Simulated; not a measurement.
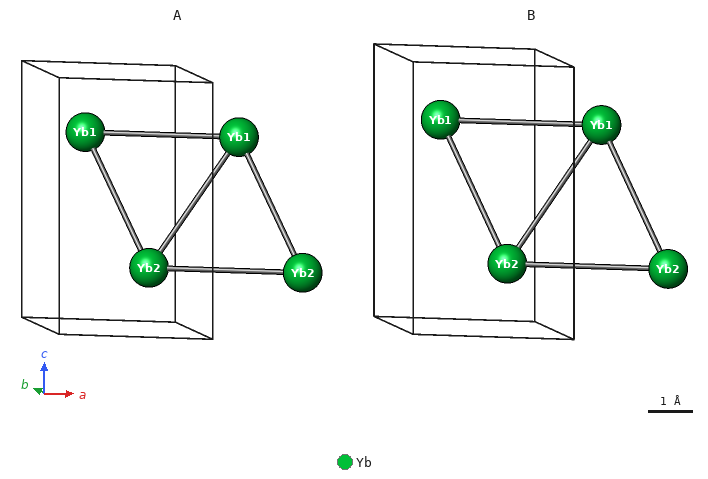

Two geometries of solid Yb (built on the hcp type) (coarse preliminary run), drawn at one scale. One is the start of a relaxation, the other its converged end. The picture is a ball-and-stick view of the cell of the calculation, repeated 2 × 1 × 1 with one cell outlined, seen slightly off an axis.

Theory: DFT PBE, scalar-relativistic, plane waves, PAW. Settings: plane-wave cutoff 600 eV; k-point mesh 6 × 6 × 4; occupations gaussian; smearing width 0.05 eV; no spin polarisation; cell and atoms relaxed; force threshold 0.03 eV/Å; at most 60 steps.

Q: Which one is relaxed?

A: Structure A is the relaxed one. The atoms keep their places relative to the cell (all moves are under 0.005 Å). The volume changes by −14.1 %, with a = b 3.882 → 3.707 Å (−4.5 %), c 6.340 → 5.971 Å (−5.8 %). Near-neighbour distances that change, for instance: Yb1–Yb2 3.882 → 3.673 Å, Yb1–Yb1 3.882 → 3.707 Å. The space group stays P6_3/mmc (No. 194). The energy falls by 44.5 meV per atom in 3 accepted moves (4 points after the start). All forces vanish by symmetry, so only the cell relaxes. The pressure goes from −2.12 to −0.03 GPa. The SCF was repeated once at an unchanged geometry on a basis and grid sized afresh for the cell, which shifted the energy by less than 0.05 meV per atom at most.

Limits of the set-up: 4f states are treated without a Hubbard U.

Cost: the PBE cell relaxation behind this (2 atoms in its input) needed 8.2 s (wall time) on 2 threads (processor not recorded). The program was a development build.
